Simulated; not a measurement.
# Gate voltage at the highest density: 1T-TiS2 monolayer

A layer charged from two gates alike needs a voltage that grows with the carrier density; the slope is e over the total capacitance.

How it was computed: unnamed code, plane waves with PAW datasets (the program's set soft_2), PBEsol-D3(BJ); isolated slab, charged sheets 4 Å from the outer atoms behind model barriers, atoms held, Fermi-Dirac smearing of 0.02585 eV. The voltage is that of the gates (their mean) against the layer's Fermi level, from the uncharged case, which has no gap over 0.05 eV.

| run | added electrons (10¹³ per cm²) | gate voltage (V) |
| --- | --- | --- |
| run 1 | 0.50 | 0.14 |
| run 2 | 2.00 | 0.57 |
| run 3 | 6.00 | ? |

Q: Estimate the withheld value from the rows shown.

Two rows fix a line: slope = (0.57 − 0.14) / (2.00 − 0.50) = 0.2867, intercept −0.0034. The capacitance is 1.602/0.2867 = 5.59 µF/cm², against 4.43 µF/cm² for plates 4 Å apart in vacuum on both sides; it is the larger, as where the added charge has its centre outside the outer atoms (not examined here). At 6.00 it gives 0.2867 × 6.00 + (−0.0034) = 1.72 V, beyond the rows fitted. Rounding of the rows alone allows about ±0.032 V there; two rows can't show whether the line holds.

The run itself gives 1.71 V: a miss of −0.01 V, or 0.6 % of the value. The line holds within the rounding of the rows.

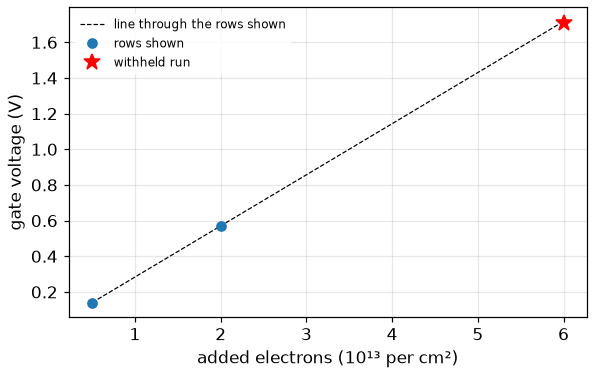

The fit and the withheld run.

Caveats: The gates are model sheets, not atoms, and low densities sample few k-points.

Wall times in the study that this comes from, which may hold more runs than are used here (PBEsol-D3(BJ), TiS2, 3 atoms, cutoff 420 eV), all on 4 threads of Arm Neoverse V2, shared host:

| run | charge | k-mesh | wall time |
| --- | --- | --- | --- |
| cell relaxation | 0 | 12×12×1 | 12 s |
| SCF, bands and DOS | 0 | 48×48×1 | 39 s |
| SCF and bands | -0.004772 | 48×48×1 | 53 s |
| SCF and bands | +0.004772 | 48×48×1 | 44 s |
| SCF and bands | -0.01909 | 48×48×1 | 46 s |
| SCF and bands | +0.01909 | 48×48×1 | 43 s |
| SCF, bands and DOS | -0.05727 | 48×48×1 | 44 s |
| SCF, bands and DOS | +0.05727 | 48×48×1 | 46 s |
